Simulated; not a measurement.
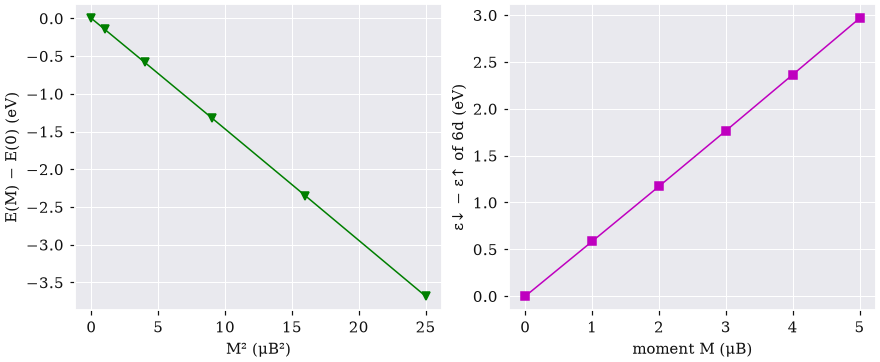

For Hs⁺ in [Rn] 5f14 6d5 7s2, the spin moment of the 6d shell is fixed at a series of values. Level of theory: scalar-relativistic Kohn-Sham, PBE, spin-polarised, spherical densities, point nucleus. Computed with the in-house radial solver. The plot shows the energy and the exchange splitting.

> What is the spin-polarisation energy, and which exchange integral follows?

The energy falls with the moment, to −3.68 eV at M = 5 μB, the largest moment run, in line with Hund's first rule (at fractional spins the functional's fractional-spin error adds to the fall). A fit E = −I M²/4 gives an exchange integral I of about 0.59 eV, and the exchange splitting grows nearly in proportion to M, to 2.97 eV (0.59 eV per μB).

Run times: 6 timed runs behind this took 0.43 to 0.46 s of wall time each (median 0.44 s), on one thread (processor not recorded).
